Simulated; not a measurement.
# TeWS (2H monolayer (Janus)): converging the G0W0 gap, part 2 of 2

How do accuracy and time trade against each other in G0W0 on TeWS (2H monolayer (Janus))?

G0W0 on PBEsol, plane waves, PAW; PAW set soft_1. Known limits of the many-body steps: not at the basis limit; coarse mesh for a sheet; no spin-orbit coupling.

So far. Step 5 (1017 empty bands, screening to 135 eV): Against the run with 6×6×1 mesh, 554 empty bands, screening to 90 eV, PAW set soft_1 files, the gap moves by +0.012 eV.

## Step 6: Changing the k mesh: 3×3×1 mesh, 257 empty bands, screening to 54 eV, PAW set soft_1 files

A second mesh at equal bands and cutoff isolates the sampling error. Bands and cutoff differ from the step before, so it is read against an earlier run that matches them.

Input file input.yaml:

```yaml
crystal:
  lattice:
    - [3.3167093228, 0.0, 0.0]
    - [-1.6583546614, 2.8723545305, 0.0]
    - [0.0, 0.0, 30.0]
  atoms:
    - { symbol: W, position: [0.3333333333, 0.6666666667, 0.5071411286] }
    - { symbol: S, position: [0.6666666667, 0.3333333333, 0.5563709437] }
    - { symbol: Te, position: [0.6666666667, 0.3333333333, 0.4436290563] }
  periodic: [true, true, false]
kpoints:
  mp_grid: { grid: [3, 3, 1] }
hamiltonian:
  xc: pbesol
  pseudopotentials: { kind: paw, paw: { folder: soft_1 }, xc_functional: pbe }
scf:
  occupations: { method: fixed }
gw:
  n_empty_bands: 257
  ecut_chi: 54.0
  qp_bands: [v2, c2]
  qp_kpoints: band_edges
  screening: { model: contour_deformation }
```

Command:

```bash
> dft run input.yaml --threads 4 --pin off --max-ram 17510MiB --backend cpu --events-out ev --progress --plain --runs-dir out
```

Numbers of over 12 decimals in the logs are rounded to 6 here.

Output:

```text
[...]
Crystal: 3 atoms, lattice volume = 285.803 Å³
Basis set: ecut = 420 eV, 5657 PW (Γ)
Bands: 22, of which v1, the nominal top of the filled ones, is band 18 counted from 1 (17 counted from 0)
Symmetry: 6 space group operations
[...]
k-points: 3 of 9 (time reversal used)
[...]
1    19     -3.4329   -12.9296    -3.7218   -17.2202  0.7180    -2.8488    -2.8641  root
     1    20     -2.7546   -14.8127    -3.9302   -19.4375  0.7050    -2.0306    -2.0601  root
     2    17     -7.2894   -18.7895     2.4947   -16.2973  0.6924    -7.2867    -7.2868  root
     2    18     -5.2959   -18.1317     1.0209   -17.2695  0.7127    -5.1380    -5.1372  root
     2    19     -3.6263   -14.5784    -4.1843   -19.4934  0.7029    -2.8673    -2.8957  root
     2    20     -2.5852   -13.0596    -3.8241   -17.4601  0.7150    -1.9911    -2.0088  root
[key lines of the parts left out:]
SCF converged after 11 iterations
Free energy (F): -18045.324585 eV
Fermi energy:    -5.057048 eV
```

Elapsed: 18 s, on 4 threads of Arm Neoverse V2, shared host; peak memory 1.6 GiB.

Numbers from this step:

* bands summed: 275
* plane waves in the screening matrix: 209
* G0W0 gap on the mesh: 2.070 eV
* k of the valence top: 0, 0, 0
* k of the conduction bottom: 0.3333, 0.3333, 0
* starting gap on the mesh: 1.431 eV
* least direct G0W0 gap on the computed points: 2.242 eV

Against the run with 6×6×1 mesh, 257 empty bands, screening to 54 eV, PAW set soft_1 files, the gap moves by +0.001 eV, while the start moved by +0.06 eV. A band edge is found at another k point on this mesh.

## Step 7: Changing the k mesh: 9×9×1 mesh, 257 empty bands, screening to 54 eV, PAW set soft_1 files

Edit input.yaml of step 6 so:

```diff
@@ -11,3 +11,3 @@
 kpoints:
-  mp_grid: { grid: [3, 3, 1] }
+  mp_grid: { grid: [9, 9, 1] }
 hamiltonian:
```

Output:

```text
[...]
Crystal: 3 atoms, lattice volume = 285.803 Å³
Basis set: ecut = 420 eV, 5657 PW (Γ)
Bands: 22, of which v1, the nominal top of the filled ones, is band 18 counted from 1 (17 counted from 0)
Symmetry: 6 space group operations
[...]
k-points: 12 of 81 (time reversal used)
[...]
1    20     -2.2007   -12.5545    -3.6713   -16.9889  0.7311    -1.4179    -1.4377  root
[...]
11    17     -7.2916   -18.8760     2.3961   -16.3262  0.7111    -7.4457    -7.4454  root
    11    18     -5.3825   -17.7446     0.4884   -17.3426  0.7341    -5.2962    -5.2960  root
    11    19     -3.6997   -15.3095    -3.4116   -19.5155  0.7294    -2.8871    -2.9053  root
    11    20     -2.6199   -13.0089    -3.7167   -17.4597  0.7330    -1.8655    -1.8858  root
[key lines of the parts left out:]
SCF converged after 11 iterations
Free energy (F): -18045.304219 eV
Fermi energy:    -5.086406 eV
```

Elapsed: 3.5 min, on 4 threads; peak memory 2 GiB; 13 min of CPU time.

Numbers from this step:

```yaml
bands_summed: 275
plane_waves_in_the_screening_matrix: 209
g0w0_gap_on_the_mesh: 2.143 eV
k_of_the_valence_top: 0, 0, 0
k_of_the_conduction_bottom: 0.1111, 0.2222, 0
starting_gap_on_the_mesh: 1.387 eV
least_direct_g0w0_gap_on_the_computed_points: 2.391 eV
```

Against the run with 3×3×1 mesh, 257 empty bands, screening to 54 eV, PAW set soft_1 files, the gap moves by +0.07 eV, while the start moved by −0.04 eV. A band edge is found at another k point on this mesh.

## Step 8: Side by side

Times are wall times on 4 threads of Arm Neoverse V2, shared host, good to a factor of about two.

```csv
mesh,files,frequency,bands summed,cutoff (eV),start (eV),G0W0 (eV),time,host memory (GiB)
6×6×1,PAW set soft_1,contour deformation,109,27,1.368,2.070,19 s,0.93
6×6×1,PAW set soft_1,contour deformation,275,54,1.368,2.069,70 s,2.1
6×6×1,PAW set soft_1,contour deformation,572,90,1.368,2.074,5.7 min,5.6
6×6×1,PAW set soft_1,contour deformation,1035,135,1.368,2.086,25 min,12
3×3×1,PAW set soft_1,contour deformation,275,54,1.431,2.070,18 s,1.6
9×9×1,PAW set soft_1,contour deformation,275,54,1.387,2.143,3.5 min,2.0
```

The parts of the quasiparticle energy at the two band edges (eV; QP = start + Σx + Σc − Vxc):

```
       run               edge  start      Σx     Σc     Vxc     Z     QP
 109 bands        valence top  -5.09  -17.66   1.28  -16.71  0.74  -4.75
 109 bands  conduction bottom  -3.72  -13.16  -2.88  -17.08  0.75  -2.68
 275 bands        valence top  -5.09  -17.66   0.94  -16.71  0.73  -5.09
 275 bands  conduction bottom  -3.72  -13.16  -3.22  -17.08  0.74  -3.02
 572 bands        valence top  -5.09  -17.66   0.72  -16.71  0.72  -5.32
 572 bands  conduction bottom  -3.72  -13.16  -3.44  -17.08  0.74  -3.24
1035 bands        valence top  -5.09  -17.66   0.58  -16.71  0.72  -5.46
1035 bands  conduction bottom  -3.72  -13.16  -3.57  -17.08  0.73  -3.37
```

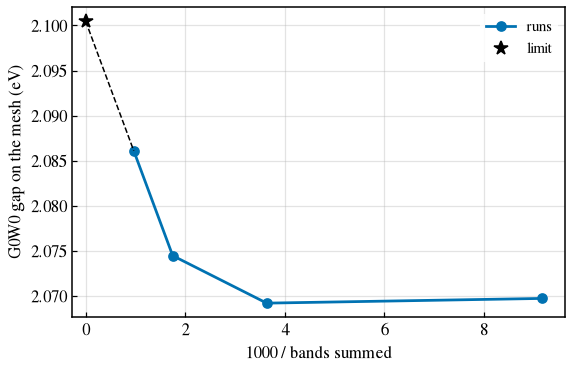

The gap against one over the number of bands; the dashed line carries the two highest rungs to the limit.

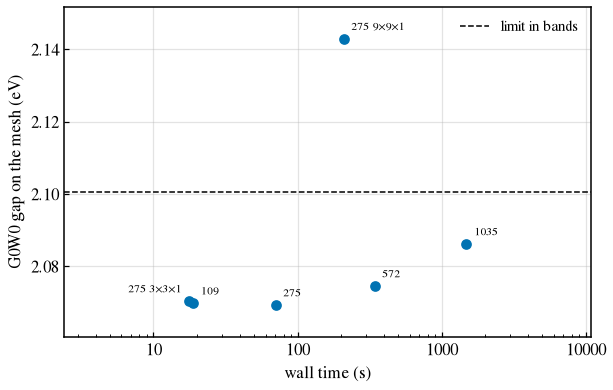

Result against wall time.

## Step 9: Results

| Property | Result |
| --- | --- |
| 109 bands, 27 eV | 2.070 eV |
| 275 bands, 54 eV | 2.069 eV |
| 572 bands, 90 eV | 2.074 eV |
| 1035 bands, 135 eV | 2.086 eV |
| estimated limit in bands and cutoff | 2.10 eV |
| mesh and start | 6×6×1, PBEsol |

In words: A line in one over the bands through the two highest rungs gives 2.10 eV, +0.01 eV from the top rung; the pair below gives 2.08 eV, in fair agreement. The rungs stand 0.03 eV (109 bands), 0.03 eV (275 bands), 0.03 eV (572 bands) and 0.01 eV (1035 bands) from it. From 109 to 1035 bands the gap moves by +0.02 eV while the time grows 79-fold. Σc changes by −0.71 eV at the valence top and −0.69 eV at the conduction bottom, so the levels themselves move more than the gap between them. On the 3×3×1 mesh in place of 6×6×1 the gap differs by +0.001 eV, of which +0.06 eV is already in the start. On the 9×9×1 mesh in place of 6×6×1 the gap differs by +0.07 eV, of which +0.02 eV is already in the start. The mesh in the plane is coarse for a sheet; gap and any exciton binding can still move on denser ones. The many-body steps are scalar-relativistic: spin-orbit coupling is not in them.

[Paths, hosts, dates, memory and timing lines, banners, echoed tables and standing remarks are left out of the program output.]

[Logs are printed without paths, hosts, clocks, repeated set-up lines and the standing remarks that a program may print on its own settings, such as how far it seeks lower states.]

[Runs of the session that timed out or met a known fault of the program may be left out.]

[Cells called generated may have been cut or substituted from an entry of the Crystallography Open Database or the Materials Project.]

[Hosts, paths, dates, database ids (printed as entryN), source tags and the programs' standing remarks are cut or masked in the printed files.]
